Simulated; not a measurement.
# SnCl$_{2}$ (charge −1): geometry relaxation

SnCl$_{2}$, charge −1, multiplicity 2, computed with PBE0/def2-SVP, UKS, core potentials def2-SVP.

The geometry comes from this level: PBE0-D4/def2-TZVP. Figures and captions count atoms from 1; the log counts them from 0 in places.

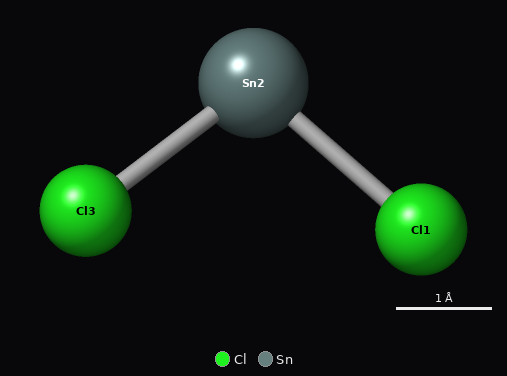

Fig. 1: The input geometry (ball-and-stick view, seen at a tilt; atoms are numbered from 1 in the order of the input). Sticks mark near contacts. Bond lengths as drawn: Cl–Sn 2.36 Å.

## Input file
```yaml
basis:
  gaussian:
    orbitals: def2-SVP
crystal:
  periodic: [false, false, false]
  atoms:
    - {symbol: Cl, position_ang: [1.154200, 1.220700, 0.756000]}
    - {symbol: Sn, position_ang: [-0.796900, 0.518900, -0.376600]}
    - {symbol: Cl, position_ang: [-0.368200, -1.804500, -0.392600]}
total_charge: -1
magnetization:
  spin_polarized: true
  initial_magnetization: 1
hamiltonian:
  xc: pbe0
relax: {}
```

Launched with:
```bash
dft run in.yaml --threads 1 --pin off --max-ram 3480MiB --events-out events.jsonl --progress --plain --runs-dir runs
```

## Log
```
The last accepted step is kept in runs//last_step.txt (removed where the run ends without a failure and the disk answers)
Functional definition: PBE0
  name "PBE0"
  parameter a = 0.25
  parameter kappa = 0.804
  parameter beta = 0.06672455060314922
  exchange = (1 - a)*pbe_x(kappa = kappa, mu = beta*pi^2/3) + a*exact_x
  correlation = pbe_c(beta = beta)
715 factors; integrals over basis functions are off by at most 3.2e-4 eV
mean field evaluation 1: about -30864.3976 eV, gradient 7.5e0 eV
mean field evaluation 2: about -30864.5569 eV, gradient 6.2e0 eV
mean field evaluation 4: about -30864.7731 eV, gradient 3.5e-1 eV
mean field evaluation 8: about -30864.7788 eV, gradient 2.6e-3 eV
mean field -30864.77878414 eV, -1134.2596994186 hartree, gradient 2.4e-5 eV, S^2 0.753482; 0 other end points of the search recorded, 0 dependent functions left out
the calculation of the forces begins
reference -30864.77880607 eV, -1134.2597002247 hartree; 29, 28 occupied and 33, 34 virtual orbitals, 715 factors
relax step   1: F+E_penalty+E_count = -30864.77878414 eV  Δ(F+E_penalty+E_count) = +0.000e0 eV  max|allowed force component| = 1.790e0 eV/Å  Δτ_max = 0.0000 Å  (26 SCF iters, accepted)
these checks for a lower state are left out or cut short: starts, cluster_reference, orbital_swaps, neighbouring_geometries, increment
715 factors; integrals over basis functions are off by at most 3.3e-4 eV
mean field evaluation 16: about -30865.0207 eV, gradient 2.0e-1 eV
mean field -30865.02227247 eV, -1134.2686474499 hartree, gradient 1.9e-5 eV, S^2 0.753373; 0 other end points of the search recorded, 0 dependent functions left out
the calculation of the forces begins
reference -30865.02229416 eV, -1134.2686482470 hartree; 29, 28 occupied and 33, 34 virtual orbitals, 715 factors
relax step   2: F+E_penalty+E_count = -30865.02227247 eV  Δ(F+E_penalty+E_count) = -2.435e-1 eV  max|allowed force component| = 1.693e-1 eV/Å  Δτ_max = 0.1264 Å  (29 SCF iters, accepted)
these checks for a lower state are left out or cut short: starts, cluster_reference, orbital_swaps, neighbouring_geometries, increment
715 factors; integrals over basis functions are off by at most 3.4e-4 eV
mean field -30865.02571830 eV, -1134.2687740815 hartree, gradient 2.1e-5 eV, S^2 0.753387; 0 other end points of the search recorded, 0 dependent functions left out
the calculation of the forces begins
reference -30865.02574002 eV, -1134.2687748799 hartree; 29, 28 occupied and 33, 34 virtual orbitals, 715 factors
relax step   3: F+E_penalty+E_count = -30865.02571830 eV  Δ(F+E_penalty+E_count) = -3.446e-3 eV  max|allowed force component| = 1.498e-2 eV/Å  Δτ_max = 0.0366 Å  (28 SCF iters, accepted)
these checks for a lower state are left out or cut short: starts, cluster_reference, orbital_swaps, neighbouring_geometries, increment
715 factors; integrals over basis functions are off by at most 3.4e-4 eV
mean field evaluation 32: about -30865.0257 eV, gradient 2.1e-1 eV
mean field -30865.02591017 eV, -1134.2687811327 hartree, gradient 1.1e-5 eV, S^2 0.753385; 0 other end points of the search recorded, 0 dependent functions left out
the calculation of the forces begins
reference -30865.02593188 eV, -1134.2687819307 hartree; 29, 28 occupied and 33, 34 virtual orbitals, 715 factors
relax step   4: F+E_penalty+E_count = -30865.02591017 eV  Δ(F+E_penalty+E_count) = -1.919e-4 eV  max|allowed force component| = 2.856e-3 eV/Å  Δτ_max = 0.0098 Å  (24 SCF iters, accepted)
```

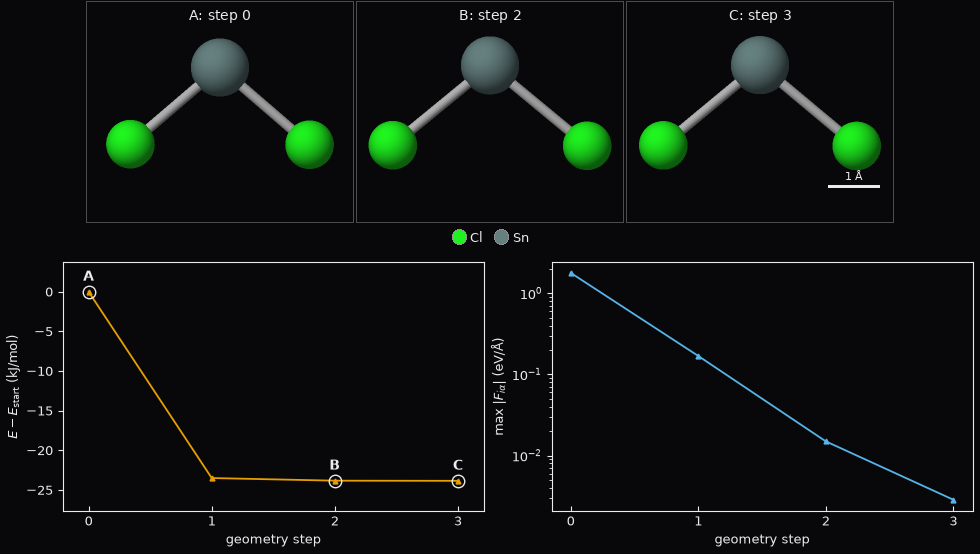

Fig. 2: Frames of the relaxation (ball-and-stick view, seen on its broad side) above the curves, on which the letters mark them (the first geometry is step 0 here and step 1 in the log).

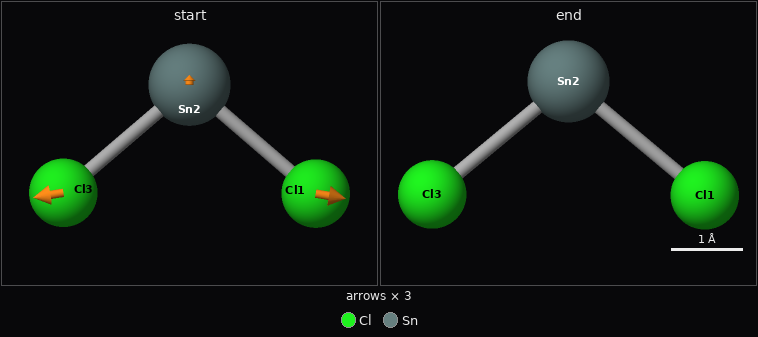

Fig. 3: Before (left) and after (right) the relaxation, at one scale (ball-and-stick view, seen on its broad side). The orange arrows give the displacements, magnified 3 times. The largest moves after the best rigid fit, 0.15 Å, are those of Cl1 and Cl3. By element the largest moves are Cl 0.15 Å, Sn 0.05 Å. Among the contacts that change: Cl1–Sn2 2.363 → 2.518 Å. Over 3 geometry steps the energy falls by 23.8 kJ/mol. The largest force component goes from 1.8 to 0.0029 eV/Å. (Atoms are counted from 1 in the order of the input.)

```
715 factors; integrals over basis functions are off by at most 3.4e-4 eV
mean field -30865.02591017 eV, -1134.2687811327 hartree, gradient 1.1e-5 eV, S^2 0.753385; 1 other end points of the search recorded, 0 dependent functions left out
the calculation of the forces begins
reference -30865.02593188 eV, -1134.2687819307 hartree; 29, 28 occupied and 33, 34 virtual orbitals, 715 factors
Total energy: -30865.02593188 eV, -1134.2687819307 hartree
Atom 0 at     1.233565     1.329084     0.810605 Å, force    -0.001967    -0.001745    -0.001253 eV/Å
Atom 1 at    -0.833864     0.544076    -0.393945 Å, force     0.001622    -0.001111     0.000761 eV/Å
Atom 2 at    -0.410601    -1.938060    -0.429861 Å, force     0.000344     0.002856     0.000492 eV/Å
Dipole moment:    -0.440449     0.300118    -0.206659 e Å
```

## Trajectory as extended XYZ (Å, eV, eV/Å), 4 frames, from step=1 to step=4
```
3
Properties=species:S:1:pos:R:3:forces:R:3 step=1 energy=-30864.77878
Cl    1.1542    1.2207    0.7560    1.4653   0.5228   0.8502
Sn   -0.7969    0.5189   -0.3766   -1.7904   1.2197  -0.8401
Cl   -0.3682   -1.8045   -0.3926    0.3251  -1.7425  -0.0101
3
Properties=species:S:1:pos:R:3:forces:R:3 step=2 energy=-30865.02227
Cl    1.2352    1.3021    0.8086   -0.1065   0.0142  -0.0562
Sn   -0.8566    0.5595   -0.4046    0.1693  -0.1154   0.0794
Cl   -0.3896   -1.9266   -0.4172   -0.0628   0.1012  -0.0232
3
Properties=species:S:1:pos:R:3:forces:R:3 step=3 energy=-30865.02572
Cl    1.2352    1.3385    0.8125   -0.0039  -0.0150  -0.0037
Sn   -0.8292    0.5409   -0.3918   -0.0054   0.0036  -0.0025
Cl   -0.4169   -1.9443   -0.4339    0.0093   0.0113   0.0063
3
Properties=species:S:1:pos:R:3:forces:R:3 step=4 energy=-30865.02591
Cl    1.2336    1.3291    0.8106   -0.0020  -0.0017  -0.0013
Sn   -0.8339    0.5441   -0.3939    0.0016  -0.0011   0.0008
Cl   -0.4106   -1.9381   -0.4299    0.0003   0.0029   0.0005
```

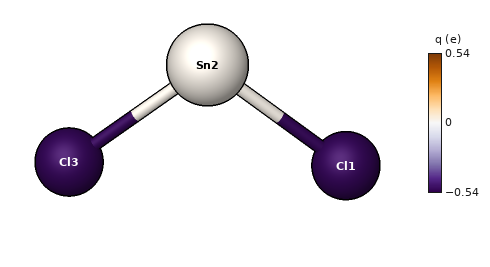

Fig. 4: Mulliken charges, as the colour of each atom (ball-and-stick view, seen at a tilt; atoms are numbered from 1 in the order of the input). By element: Cl −0.51 and Sn +0.02 e.

## Key numbers

```tsv
quantity	value
outcome	converged
total energy	−1134.268782 hartree
basis functions	62
largest force	0.003 eV/Å
⟨S²⟩	0.753
SCF solution under orbital rotations	stable
hardware	1 thread of Arm Neoverse V1, 24 GiB of memory available, shared host
wall time	17 s
peak memory	0.18 GiB
```
